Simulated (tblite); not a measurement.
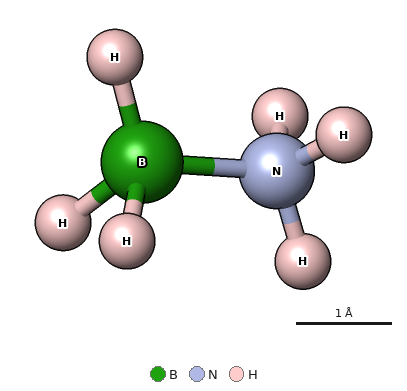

**Figure 1.** The input geometry (ball-and-stick view, seen at a tilt).

# BNH₆ (charge +1): frequency calculation

BNH₆, charge +1, multiplicity 2, computed with GFN2-xTB harmonic vibrations, gas phase (tblite 0.8.0).

## The input
```
{"job": {"kind": "ir", "xc": "GFN2-xTB", "basis": "xTB"}, "charge": 1, "multiplicity": 2}
B     -0.726541     0.180482    -0.053839
N      0.811600    -0.092148     0.007382
H     -1.326885    -0.680416    -0.655168
H     -0.961999     1.286516    -0.361764
H     -1.305959    -0.255712     0.914025
H      1.049985    -1.052893     0.264618
H      1.254151     0.539042     0.682778
H      1.241410     0.111474    -0.900204
```

The first line tells a small driver script what to run in tblite; the rest is the geometry in Å.

Launched with:
```bash
OMP_NUM_THREADS=1 python <driver script> task.json out
```

## Output
```
mode    cm-1     km/mol
  1     200.0      7.59
  2     210.6     12.66
  3     686.0     34.41
  4     718.1     52.96
  5     828.9     53.19
  6     831.8     32.44
  7     959.3     45.10
  8    1088.4      3.67
  9    1160.6     38.57
 10    1350.8    240.43
 11    1443.1     64.75
 12    1452.0     82.33
 13    2132.6     81.78
 14    2273.6     10.85
 15    2668.4     24.72
 16    3292.6     93.98
 17    3312.4     76.22
 18    3328.7     40.06
ZPE 167.105  H(298)-E 181.169  G(298)-E 102.497 kJ/mol  S 263.87 J/(mol K)
```

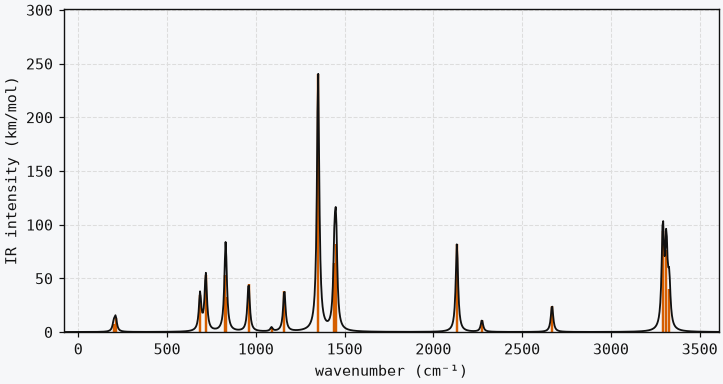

**Figure 2.** Harmonic infrared spectrum, unscaled: sticks (degenerate modes added up, dark ones marked on the axis) with a Lorentzian envelope of 16 cm⁻¹ full width, scaled to the tallest stick. 18 modes from 200 to 3329 cm⁻¹, none imaginary. The strongest line is at 1351 cm⁻¹ (240 km/mol).

## Key numbers

- outcome: converged
- total energy: −182.8504 eV
- zero-point energy: 39.9390 kcal/mol
- hardware: 1 CPU thread, shared host
- peak memory: 0.45 GiB

Run time: the GFN2-xTB harmonic vibrations run behind this (8 atoms in its input) took 0.08 s of wall time on one thread of Arm Neoverse V2. The machine was shared, so the time is rough.
